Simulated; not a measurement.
# How bonds meet in 56P₂O₅–28Na₂O–16Al₂O₃ (mol %) glass

A 56P₂O₅–28Na₂O–16Al₂O₃ (mol %) glass at 2.38 g/cm³. 139 atoms were held at 4000 K as a melt, then quenched to 300 K at 200 K/ps, with the pair potential of Pedone and co-workers (2006). After that cell and atoms were relaxed with PBE, which took the density from 2.50 to 2.38 g/cm³.

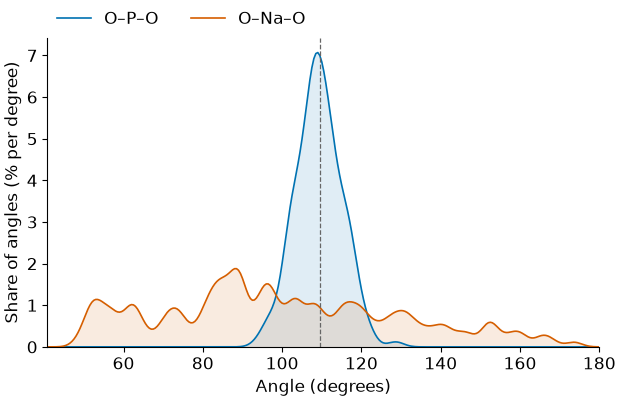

The O–P–O angles average 109.2° with a standard deviation of 5.7°; every P atom has four neighbours, and a regular tetrahedron has 109.5° (dashed). The O–Na–O angles average 99.7° with a standard deviation of 30.0°; 4 of the 14 Na atoms have five neighbours, 4 six, 3 four and 3 seven, counted to 3.3 Å. The curves are smoothed by 2°.

Values given without a source come from calculations.

Run time: 14 min on 4 threads of Intel Xeon Platinum 8488C (Sapphire Rapids), shared host (cell relaxation, PBE, Na14Al8P28O89, 139 atoms, k-mesh 1×1×1, cutoff 420 eV).
